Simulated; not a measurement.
**Y2COF MXene bilayer (AB) in a perpendicular field**

Aim: how the Y2COF MXene bilayer (AB) screens a field along its normal, and what the field does to its bands. A positive field points along +c.

Main program and level: unnamed code; plane-wave DFT, PBEsol-D3(BJ), built-in PAW.

## (1) The starting structure

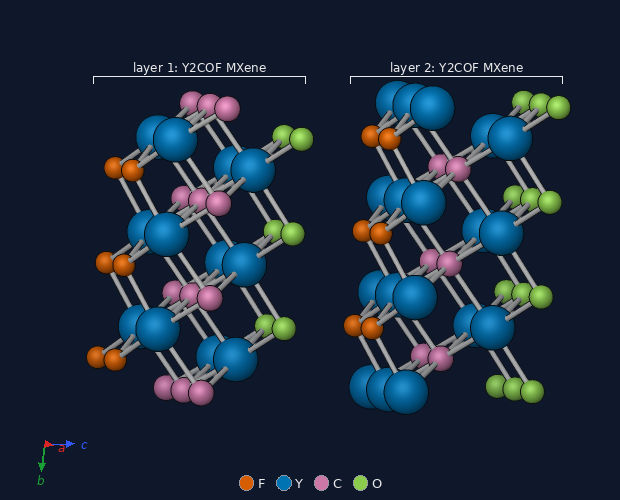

The cell as given, from the side, with the c axis across the page (fluorine orange, yttrium blue, carbon pink, oxygen green). 2×3×1 cells are drawn. Bonds to atoms that aren't drawn are left out. Some periodic images of atoms are drawn too.

The cell holds 10 atoms: 2 F, 4 Y, 2 C and 2 O. Cell: a = 3.478 Å, b = 3.478 Å, c = 56.967 Å, α = 90.0°, β = 90.0°, γ = 120.0°. Regions: layer 1: Y2COF MXene, 5 atoms (1 F, 2 Y, 1 C and 1 O); layer 2: Y2COF MXene, 5 atoms (1 F, 2 Y, 1 C and 1 O). Vacuum lies along c.

As a file:

```cif
data_structure
_symmetry_space_group_name_H-M 'P 1'
_symmetry_Int_Tables_number 1
_cell_length_a 3.4778
_cell_length_b 3.4778
_cell_length_c 56.9675
_cell_angle_alpha 90.000
_cell_angle_beta 90.000
_cell_angle_gamma 120.000
_cell_volume 596.70
loop_
_atom_site_label
_atom_site_type_symbol
_atom_site_fract_x
_atom_site_fract_y
_atom_site_fract_z
_atom_site_occupancy
F1 F 0.33333 0.66667 0.38619 1
Y2 Y 0.66667 0.33333 0.40515 1
C3 C 0.00000 0.00000 0.42923 1
Y4 Y 0.33333 0.66667 0.45332 1
O5 O 0.66667 0.33333 0.47542 1
F6 F 0.66667 0.33333 0.52458 1
Y7 Y 0.00000 0.00000 0.54354 1
C8 C 0.33333 0.66667 0.56762 1
Y9 Y 0.66667 0.33333 0.59171 1
O10 O 0.00000 0.00000 0.61381 1
```

## (2) Relaxation

The starting cell is a guess, so the in-plane lattice and the atoms are relaxed first, with the slab cut off from its images along the normal.

Contents of input.yaml:

```yaml
crystal:
  lattice:
    - [3.47776, 0.0, 0.0]
    - [-1.73888, 3.0118285083, 0.0]
    - [0.0, 0.0, 56.967461664]
  atoms:
    - { symbol: F, position: [0.3333333333, 0.6666666667, 0.3861853654] }
    - { symbol: "Y", position: [0.6666666667, 0.3333333333, 0.4051467669], spin: 1.0 }
    - { symbol: C, position: [0.0, 0.0, 0.4292347533] }
    - { symbol: "Y", position: [0.3333333333, 0.6666666667, 0.4533227397], spin: 1.0 }
    - { symbol: O, position: [0.6666666667, 0.3333333333, 0.4754245677] }
    - { symbol: F, position: [0.6666666667, 0.3333333333, 0.5245754323] }
    - { symbol: "Y", position: [0.0, 0.0, 0.5435368339], spin: -1.0 }
    - { symbol: C, position: [0.3333333333, 0.6666666667, 0.5676248202] }
    - { symbol: "Y", position: [0.6666666667, 0.3333333333, 0.5917128066], spin: -1.0 }
    - { symbol: O, position: [0.0, 0.0, 0.6138146346] }
  periodic: [true, true, false]
magnetization:
  spin_polarized: true
kpoints:
  mp_grid: { grid: [12, 12, 1] }
hamiltonian:
  xc: pbesol
  dispersion: d3bj
scf:
  occupations: { method: fermi_dirac, width: 0.05 }
  convergence: { dr2_threshold: 1.0e-09 }
relax:
  f_tol: 0.004
  max_steps: 90
  cell: {}
output:
  write_potential: true
  write_density: true
  volumetric_format: npy
```

Command:

```bash
$ dft run input.yaml --threads 4 --pin off --max-ram 6144MiB --backend cpu --events-out ev --progress --plain --runs-dir out
```

Numbers of over 12 decimals in the logs are rounded to 6 here.

Output:

```text
Warning: relax.cell: scf.convergence.dr2_threshold = 1e-9 eV is looser than the 1.89571916038e-10 eV advised for a relaxation that steers and ends on the stress (1e-10 eV for each atom of the cell: 10, times the square of relax.cell.stress_2d_tol = 0.05 N/m over 23.0 Å (the atoms' height at the walk's start and 5 Å past either face), 2.177e-2 GPa, over a crystal's default 0.05). What an SCF threshold leaves in a stress goes as its square root, and in the free energy as the threshold itself, and one threshold admits the most on a small cell: [figures from the program's tests cut] Set scf.convergence.dr2_threshold to 1.89571916038e-10 eV or tighter. [rest of the remark cut]
Engine: dft, x86_64-unknown-linux-gnu
Pseudopotentials: kind: paw
Pseudopotential: F, paw, valence charge 7, recommended cutoff 420 eV (normal), F.paw
Pseudopotential: Y, paw, valence charge 11, recommended cutoff 420 eV (normal), Y.paw
Pseudopotential: C, paw, valence charge 4, recommended cutoff 420 eV (normal), C.paw
Pseudopotential: O, paw, valence charge 6, recommended cutoff 420 eV (normal), O.paw
Functional definition: PBEsol
  exchange = pbesol_x
  correlation = pbesol_c
Crystal: 10 atoms, lattice volume = 596.701 Å³
Basis set: ecut = 420 eV, 11621 PW (Γ), exchange–correlation on 48×48×768 points (8 copies of the dense FFT grid, shifted against one another)
Bands: 51, of which v1, the nominal top of the filled ones, is band 39 counted from 1 (38 counted from 0)
Symmetry: 6 space group operations
Space group: P3m1 (ITA 156), of the structure as read, at distance tolerance 8.4e-5 Å
Magnetic group: BNS 156.49 (UNI 1279), of the structure as read, at distance tolerance 8.4e-5 Å
k-points: 19 of 144 (time reversal used)
Non-local potential: F, projectors of the file, l = 0: 2, l = 1: 2, l = 2: 1
Non-local potential: Y, projectors of the file, l = 0: 3, l = 1: 2, l = 2: 2, l = 3: 1
Non-local potential: C, projectors of the file, l = 0: 2, l = 1: 2, l = 2: 1
Non-local potential: O, projectors of the file, l = 0: 2, l = 1: 2, l = 2: 1
PAW form: soft (Blöchl's): semilocal exchange-correlation on the pseudo side does not see the compensation charge
PAW frozen core: F, regenerated for the run's functional, and the local potential with it (the file was generated under x = pbe(κ = 0.804, μ = 0.219515), c = pbe(β = 0.066725))
PAW frozen core: Y, regenerated for the run's functional, and the local potential with it (the file was generated under x = pbe(κ = 0.804, μ = 0.219515), c = pbe(β = 0.066725))
PAW frozen core: C, regenerated for the run's functional, and the local potential with it (the file was generated under x = pbe(κ = 0.804, μ = 0.219515), c = pbe(β = 0.066725))
PAW frozen core: O, regenerated for the run's functional, and the local potential with it (the file was generated under x = pbe(κ = 0.804, μ = 0.219515), c = pbe(β = 0.066725))
PAW one-centre angular grid: F, 110 points (default); XC on 64 Gauss nodes
PAW one-centre angular grid: Y, 590 points (default); XC on 64 Gauss nodes
PAW one-centre angular grid: C, 110 points (default); XC on 64 Gauss nodes
PAW one-centre angular grid: O, 110 points (default); XC on 64 Gauss nodes
Initial density: superposition of atomic densities (neutral atoms: chi_scale 0, normalization atom)
Starting moments: Σ|m| = 4 μB on 4 of 10 sites
Starting magnetic order: compensated ferrimagnet; no operation exchanges its spin sublattices
Initial wavefunctions: pseudopotential atomic-orbital guess
Functional: x = pbesol(κ = 0.804, μ = 0.123457), c = pbesol(β = 0.046)
SCF iter   1: F=—  HF=-18412.508055 eV  |F-HF|=—  |Δ(HF+E_count)|=         —  Δρ=2.90e-2 (↑2.87e-2 ↓2.90e-2)  dr2=3.55e1  dr2_m=4.32e-1  M=-0.035 μB ∫|m|=1.679 μB  β_m=0.30  ethr=3.10e-3  ⟨swp⟩=10.9  Hψ=12047  notcnv=0  defer=104
Mixer restart at iter 1: flushing history
preconditioner: auto → LDOS  [metal: Δε(μ)=0.002 eV  Ē_g=16.184 eV  σ=0.050 eV  W_gap=0.01  n_scr=34 (ndim 8)  ℏωp=12.7 eV  f_vac=0.713  D(μ)=14.33/eV (n_scr^D=36)]
spin=Collinear: LDOS preconditioning applied to the charge; magnetization (m = ρ↑ − ρ↓) channel mixes plain (no charge-response kernel on spin).
SCF iter   2: F=—  HF=-18409.705228 eV  |F-HF|=—  |Δ(HF+E_count)|=    2.80e0  Δρ=2.28e-2 (↑2.20e-2 ↓2.28e-2)  dr2=2.30e1  dr2_m=2.44e-1  M=-0.129 μB ∫|m|=1.705 μB  β_m=0.59  ethr=3.10e-3  ⟨swp⟩=3.9  Hψ=4090  notcnv=0  defer=211
SCF iter   3: F=—  HF=-18406.239775 eV  |F-HF|=—  |Δ(HF+E_count)|=    3.47e0  Δρ=1.21e-2 (↑1.11e-2 ↓1.21e-2)  dr2=5.32e0  dr2_m=5.73e-2  M=-0.441 μB ∫|m|=1.856 μB  β_m=0.67  ethr=3.10e-3  ⟨swp⟩=5.8  Hψ=4452  notcnv=0  defer=218
SCF iter   4: F=—  HF=-18405.470062 eV  |F-HF|=—  |Δ(HF+E_count)|=   7.70e-1  Δρ=6.54e-3 (↑6.54e-3 ↓5.18e-3)  dr2=1.87e0  dr2_m=2.82e-2  M=-0.536 μB ∫|m|=2.018 μB  β_m=0.83  ethr=3.10e-3  ⟨swp⟩=7.4  Hψ=4667  notcnv=0  defer=206
SCF iter   5: F=—  HF=-18405.457242 eV  |F-HF|=—  |Δ(HF+E_count)|=   1.28e-2  Δρ=3.05e-3 (↑2.65e-3 ↓3.05e-3)  dr2=5.38e-1  dr2_m=2.70e-3  M=-0.382 μB ∫|m|=2.005 μB  β_m=0.87  ethr=2.39e-3  ⟨swp⟩=3.2  Hψ=2793  notcnv=0  defer=185
SCF iter   6: F=—  HF=-18405.457381 eV  |F-HF|=—  |Δ(HF+E_count)|=   1.40e-4  Δρ=2.11e-3 (↑2.11e-3 ↓1.73e-3)  dr2=1.68e-1  dr2_m=7.89e-3  M=-0.227 μB ∫|m|=1.953 μB  β_m=0.88  ethr=6.90e-4  ⟨swp⟩=4.3  Hψ=3385  notcnv=0  defer=185
SCF iter   7: F=—  HF=-18405.457824 eV  |F-HF|=—  |Δ(HF+E_count)|=         —  Δρ=9.83e-4 (↑9.83e-4 ↓6.90e-4)  dr2=6.91e-3  dr2_m=3.24e-3  M=-0.304 μB ∫|m|=1.924 μB  β_m=0.88  ethr=2.15e-4  ⟨swp⟩=3.9  Hψ=3689  notcnv=0  defer=188
SCF iter   8: F=—  HF=-18405.458140 eV  |F-HF|=—  |Δ(HF+E_count)|=   3.16e-4  Δρ=3.78e-4 (↑3.78e-4 ↓3.36e-4)  dr2=2.37e-3  dr2_m=4.21e-4  M=-0.322 μB ∫|m|=1.916 μB  β_m=0.94  ethr=8.86e-6  ⟨swp⟩=3.3  Hψ=4030  notcnv=0  defer=183
SCF iter   9: F=—  HF=-18405.458109 eV  |F-HF|=—  |Δ(HF+E_count)|=   3.09e-5  Δρ=2.56e-4 (↑2.56e-4 ↓1.85e-4)  dr2=1.54e-3  dr2_m=4.53e-5  M=-0.325 μB ∫|m|=1.911 μB  β_m=0.78  ethr=3.04e-6  ⟨swp⟩=3.3  Hψ=3827  notcnv=0  defer=182
SCF iter  10: F=—  HF=-18405.458022 eV  |F-HF|=—  |Δ(HF+E_count)|=   8.64e-5  Δρ=8.94e-5 (↑8.94e-5 ↓5.73e-5)  dr2=8.61e-4  dr2_m=7.89e-6  M=-0.325 μB ∫|m|=1.911 μB  β_m=0.89  ethr=1.97e-6  ⟨swp⟩=2.9  Hψ=3178  notcnv=0  defer=182
SCF iter  11: F=—  HF=-18405.458033 eV  |F-HF|=—  |Δ(HF+E_count)|=   1.11e-5  Δρ=8.28e-5 (↑8.28e-5 ↓4.47e-5)  dr2=5.78e-4  dr2_m=6.16e-6  M=-0.326 μB ∫|m|=1.911 μB  β_m=0.81  ethr=1.10e-6  ⟨swp⟩=2.1  Hψ=2336  notcnv=0  defer=179
[...]
spin=Collinear: LDOS preconditioning applied to the charge; magnetization (m = ρ↑ − ρ↓) channel mixes plain (no charge-response kernel on spin).
SCF iter   2: F=—  HF=-18407.993372 eV  |F-HF|=—  |Δ(HF+E_count)|=   4.57e-4  Δρ=1.46e-6 (↑1.45e-6 ↓1.46e-6)  dr2=8.59e-9  dr2_m=2.32e-11  M=-0.102 μB ∫|m|=2.040 μB  β_m=0.45  ethr=1.80e-11  ⟨swp⟩=5.6  Hψ=7138  notcnv=0  defer=14
SCF iter   3: F=—  HF=-18407.993382 eV  |F-HF|=—  |Δ(HF+E_count)|=   1.07e-5  Δρ=1.04e-6 (↑1.04e-6 ↓1.03e-6)  dr2=1.63e-9  dr2_m=1.54e-11  M=-0.102 μB ∫|m|=2.040 μB  β_m=0.63  ethr=1.10e-11  ⟨swp⟩=2.6  Hψ=2899  notcnv=0  defer=14
iter 4 met the thresholds in force, and the SCF goes on: an eigenvalue changes by 3.08 meV, over its tolerance of 0.06 meV (output.eigenvalues, Limitations)
SCF iter   4: F=-18407.993409 eV  HF=-18407.993408 eV  |F-HF|=1.10e-6  |Δ(HF+E_count)|=   2.59e-5  Δρ=1.18e-7 (↑1.18e-7 ↓1.13e-7)  dr2=1.89e-10  dr2_m=3.29e-12  M=-0.102 μB ∫|m|=2.040 μB  β_m=0.64  ethr=1.28e-12  ⟨swp⟩=27.8  Hψ=18193  notcnv=0
iter 5 met the thresholds in force, and the SCF goes on: an eigenvalue changes by 4.00 meV, over its tolerance of 0.05 meV (output.eigenvalues, Limitations)
SCF iter   5: F=-18407.993409 eV  HF=-18407.993409 eV  |F-HF|=3.95e-8  |Δ(HF+E_count)|=   1.06e-6  Δρ=3.10e-8 (↑2.41e-8 ↓3.10e-8)  dr2=2.42e-11  dr2_m=1.31e-12  M=-0.102 μB ∫|m|=2.040 μB  β_m=1.00  ethr=1.00e-12  ⟨swp⟩=14.8  Hψ=12606  notcnv=0
Mixer restart at iter 5: flushing history
SCF iter   6: F=-18407.993409 eV  HF=-18407.993409 eV  |F-HF|=2.77e-8  |Δ(HF+E_count)|=   3.93e-8  Δρ=2.16e-7 (↑2.16e-7 ↓2.08e-7)  dr2=2.76e-8  dr2_m=1.08e-10  M=-0.102 μB ∫|m|=2.040 μB  β_m=1.00  ethr=1.00e-12  ⟨swp⟩=2.0  Hψ=2365  notcnv=0  κ⁻¹=1.0e0(r=1)
SCF iter   7: F=-18407.993409 eV  HF=-18407.993409 eV  |F-HF|=4.55e-10  |Δ(HF+E_count)|=  2.18e-10  Δρ=5.29e-8 (↑5.29e-8 ↓4.21e-8)  dr2=2.63e-10  dr2_m=1.63e-12  M=-0.102 μB ∫|m|=2.040 μB  β_m=1.00  ethr=1.00e-12  ⟨swp⟩=1.0  Hψ=1939  notcnv=0  κ⁻¹=3.6e-3(r=2)
SCF iter   8: F=-18407.993409 eV  HF=-18407.993409 eV  |F-HF|=5.53e-10  |Δ(HF+E_count)|=  1.13e-10  Δρ=1.94e-8 (↑1.61e-8 ↓1.94e-8)  dr2=2.56e-11  dr2_m=1.95e-13  M=-0.102 μB ∫|m|=2.040 μB  ethr=1.00e-12  ⟨swp⟩=12.3  Hψ=10983  notcnv=0
SCF 11 converged in 8 iterations: F = -18407.993409 eV  dr2 = 2.56e-11
relax step  11: F+E_penalty+E_count = -18407.99340928 eV  Δ(F+E_penalty+E_count) = -1.502e-4 eV  max|allowed force component| = 7.856e-4 eV/Å  Δτ_max = 0.0000 Å  P = +0.003 N/m  Ω = 603.196 Å³  fix = [c, alpha, beta]  reactions: c +0.000 N/m  stress off target by 2.53e-3 N/m on what of the cell is left free  SCF on the basis re-selected at this cell (its energy is not comparable with the rows above)  (8 SCF iters)
basis re-selected at this cell: Δ(F+E_penalty+E_count) = -1.502e-4 eV, ΔP = +0.002 N/m vs the last step (what re-selecting the basis moved, of the pressure what is left beyond the Pulay correction that the steps carried, after the strain that the cell walked since its last selection, with what the two solves' SCF thresholds leave and, on support functions, any second-order correction that the steps lacked; it is no m [...]
WARN: The output density's exchange-correlation potential varies sharply where the density is thin. Do not read a vacuum level from v_tot or v_xc, or from such a field of the output density. On a cell that repeats whose density bears no net charge and no dipole along the vacuum's axis use v_es (v_loc + v_h of the components); under efield.dipole_correction with no amplitude use v_es + v_field, which holds any externa [...]
SCF converged after 8 iterations
an eigenvalue changed by more than its tolerance at an iteration that met the thresholds in force, so the SCF went on 2 times, its first undamped step at iteration 5: the last check found none over its tolerance
Magnetization: -0.1024 μB (38.9488 up, 39.0512 down)
Absolute magnetization: 2.0396 μB (∫|ρ↑−ρ↓|, with the PAW one-centre terms)
Spin contamination: 0.9297 ħ² per cell (⟨S²⟩ above its minimum at these occupations)
Per-site moments (μB) at R_I (Å): [(0.010105, 0.965734), (0.055829, 0.965734), (0.593218, 0.988244), (0.00614165, 0.890000), (0.039096, 0.890000), (-0.012430, 0.953034), (-0.055863, 0.953034), (-0.653176, 0.990696), (-0.00609439, 0.884846), (-0.050819, 0.884846)]
Free energy (F): -18407.993409 eV
Harris-Foulkes:  -18407.993409 eV  (|F-HF|=5.53e-10)
Internal energy: -18407.969043 eV  (E = F + TS)
E sigma→0 (E₀):  -18407.981226 eV
Entropy (-TS):   -0.024366 eV (-2.437 meV/atom)
Fermi energy:    -5.132291 eV
--- Per-component energies (eV) ---
  E_band       = -1529.690065
  E_kinetic    = 2163.140834
  E_local      = -481239.919426  (includes V_loc(G=0)·N_el)
  E_nonlocal   = 503.707428
  E_hartree    = 239392.293934
  E_xc         = -1090.669129
  E_vxc        = -1308.233012  (∫ρ·V_xc dr)
  E_paw        = -11974.817249  (= ΣΔE_a)
  E_vpaw       = -432.981982  (= ΣTr[D̂ρ^β])
  E_aug_tail   = 0.008963  (compensation charges beyond the density's cutoff)
  E_ewald      = 233839.174066
  E_disp       = -1.681217  (pairwise vdW)
  E_core_change = 0.792753  (= ΣΔE_core)
  E_smearing   = -0.024366  (= −TS)
  E_closure    = 0.000000  (closes the sum)
  Σ components = -18407.993409   (vs F -18407.993409, Δ=0.00e0)
--- Forces (eV/Å), atoms counted from 1 ---
  atom   1  F      0.00000000    -0.00000000    -0.00004145
  atom   2  Y      0.00000000     0.00000000    -0.00032714
  atom   3  C     -0.00000000     0.00000000     0.00045481
  atom   4  Y      0.00000000     0.00000000     0.00068103
  atom   5  O      0.00000000    -0.00000000    -0.00071675
  atom   6  F      0.00000000    -0.00000000     0.00000357
  atom   7  Y     -0.00000000    -0.00000000     0.00007394
  atom   8  C      0.00000000     0.00000000     0.00050963
  atom   9  Y      0.00000000     0.00000000    -0.00078535
  atom  10  O      0.00000000    -0.00000000     0.00014987
  max |Σ_I F_I| component: 2.17e-6 eV/Å
--- 2D stress c σ (N/m, compression-positive) ---
        0.002530       0.000000      -0.000000
        0.000000       0.002530       0.000000
       -0.000000       0.000000       0.000000
  P = ½ c Tr σ = 0.0025 N/m
--- Band table (eV; the first three rows and the last of 38) ---
  k-point 0 ↑: bands = [... 35 lower, -5.8903, -5.2932, -5.2932, -4.3269, -4.3269, -1.9666, -1.7128, -1.2375, ... 8 higher]
  k-point 1 ↑: bands = [... 35 lower, -5.8248, -5.4779, -5.3333, -4.5675, -4.3745, -1.9176, -1.6802, -1.3042, ... 8 higher]
  k-point 2 ↑: bands = [... 35 lower, -5.7617, -5.7078, -5.4284, -5.0132, -4.4845, -2.0134, -1.8011, -1.3331, ... 8 higher]
  k-point 18 ↓: bands = [... 35 lower, -6.3592, -6.0086, -5.9914, -5.6390, -5.3435, -1.5903, -1.5474, -0.8134, ... 8 higher]
  the weakly bound empty levels are not read free of the cell's end (no_gap_told)
--- Relaxed structure (9 steps of the walk, 9 accepted, 2 SCFs on fresh bases) ---
  F+E_penalty+E_count = -18407.99340928 eV   max|allowed force component| = 7.856e-4 eV/Å   (the final SCF, on the basis selected at the relaxed cell)
  cell:  # Å, volume = 603.1958 Å³
    - [3.496636, 0, 0]
    - [-1.748318, 3.028175, 0]
    - [0, 0, 56.967461664]
  atoms:
    - { symbol: F, position: [0.333333, 0.666667, 0.384029] }
    - { symbol: Y, position: [0.666667, 0.333333, 0.404841] }
    - { symbol: C, position: [-1.7763568395198014e-17, -2.2204460492583926e-17, 0.427485] }
    - { symbol: Y, position: [0.333333, 0.666667, 0.458569] }
    - { symbol: O, position: [0.666667, 0.333333, 0.471934] }
    - { symbol: F, position: [0.666667, 0.333333, 0.524129] }
    - { symbol: Y, position: [-1.7763568395198014e-17, -2.2204460492583926e-17, 0.543852] }
    - { symbol: C, position: [0.333333, 0.666667, 0.566689] }
    - { symbol: Y, position: [0.666667, 0.333333, 0.598160] }
    - { symbol: O, position: [-1.776356839519805e-17, -2.2204460492583926e-17, 0.610890] }
```

Run time: 2.4 min. Hardware: 4 threads of AMD EPYC 9B45 (Zen 5), shared host; peak memory 1.6 GiB; 9.4 min of CPU time.

The steps of the relaxation:

```tsv
step	energy less that of the first step (eV)	largest force component (eV/Å)	volume (Å³)
1	0.0000	4.8976	596.70
2	-2.0227	2.4810	599.22
3	-2.3512	1.5046	592.95
4	-2.5076	0.3578	608.92
5	-2.5289	0.1015	604.48
6	-2.5312	0.0221	602.64
7	-2.5310	0.0206	603.11
8	-2.5311	0.0011	602.98
9*	-2.5353	0.0010	602.98
10	-2.5352	0.0008	603.20
11*	-2.5353	0.0008	603.20
```

Relaxation steps marked * repeat the geometry before them on a plane-wave basis chosen anew for their cell, so energy and pressure can jump there.

Forces are held to the 6 operations that the run works with; a distortion that breaks them can't arise in this run.

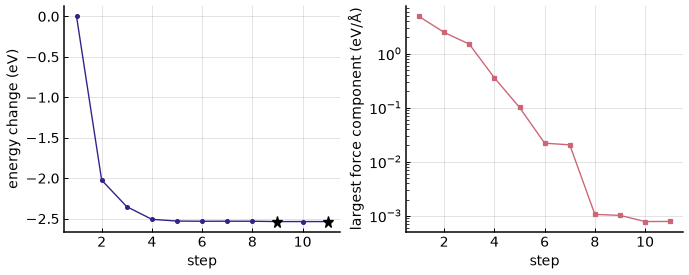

Energy and largest force along the relaxation. Stars mark steps on a basis chosen anew.

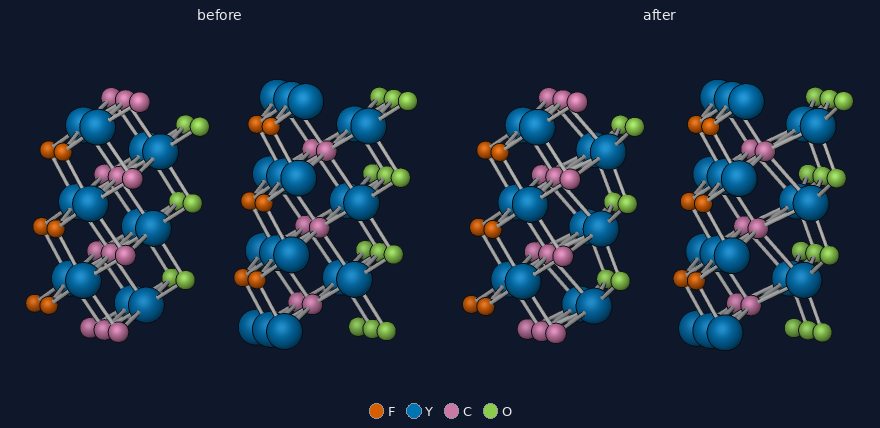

Before and after, at one scale. Bonds to atoms that aren't drawn are left out.

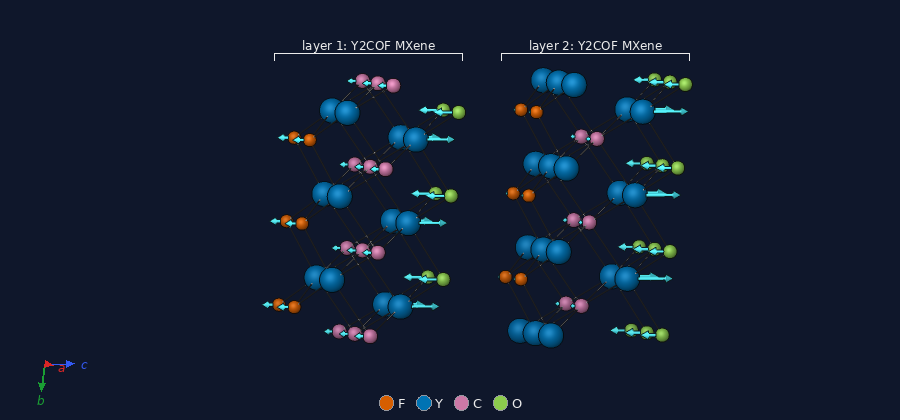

Displacements in the relaxation, exaggerated, measured against the changing cell; the longest in the cell stands for 0.37 Å. Bonds to atoms that aren't drawn are left out. 2×3×1 cells are drawn. Some periodic images of atoms are drawn too.

```tsv
cell as run	before	after	change
a (Å)	3.478	3.497	+0.5 %
b (Å)	3.478	3.497	+0.5 %
```

The atoms that moved most (Å, along periodic axes as changes of fractional coordinates times the final cell, across vacuum about the mean position):

```tsv
atom	dx	dy	dz	length
Y9	0.000	0.000	0.367	0.367
Y4	0.000	0.000	0.299	0.299
O5	0.000	0.000	-0.199	0.199
O10	0.000	0.000	-0.167	0.167
F1	0.000	0.000	-0.123	0.123
C3	0.000	0.000	-0.100	0.100
C8	0.000	0.000	-0.053	0.053
F6	0.000	0.000	-0.025	0.025
```

Final coordinates:

```cif
data_structure
_symmetry_space_group_name_H-M 'P 1'
_symmetry_Int_Tables_number 1
_cell_length_a 3.4966
_cell_length_b 3.4966
_cell_length_c 56.9675
_cell_angle_alpha 90.000
_cell_angle_beta 90.000
_cell_angle_gamma 120.000
_cell_volume 603.20
loop_
_atom_site_label
_atom_site_type_symbol
_atom_site_fract_x
_atom_site_fract_y
_atom_site_fract_z
_atom_site_occupancy
F1 F 0.33333 0.66667 0.38403 1
Y2 Y 0.66667 0.33333 0.40484 1
C3 C 0.00000 0.00000 0.42749 1
Y4 Y 0.33333 0.66667 0.45857 1
O5 O 0.66667 0.33333 0.47193 1
F6 F 0.66667 0.33333 0.52413 1
Y7 Y 0.00000 0.00000 0.54385 1
C8 C 0.33333 0.66667 0.56669 1
Y9 Y 0.66667 0.33333 0.59816 1
O10 O 0.00000 0.00000 0.61089 1
```

Numbers from this step:

```
energy at zero smearing : -18407.9812 eV
total moment            : -0.1024 μB
```

[end of part 1 of 3]

[Logs are printed without paths, hosts, clocks, repeated set-up lines and the standing remarks that a program may print on its own settings, such as how far it seeks lower states.]

[Hosts, paths, dates, database ids (printed as entryN), source tags and the programs' standing remarks are cut or masked in the printed files.]

[Maps of the electrostatic potential energy from the program leave out the sawtooth potential of an applied field or a dipole correction, so their vacuum need not be flat; planar profiles and work functions include it.]
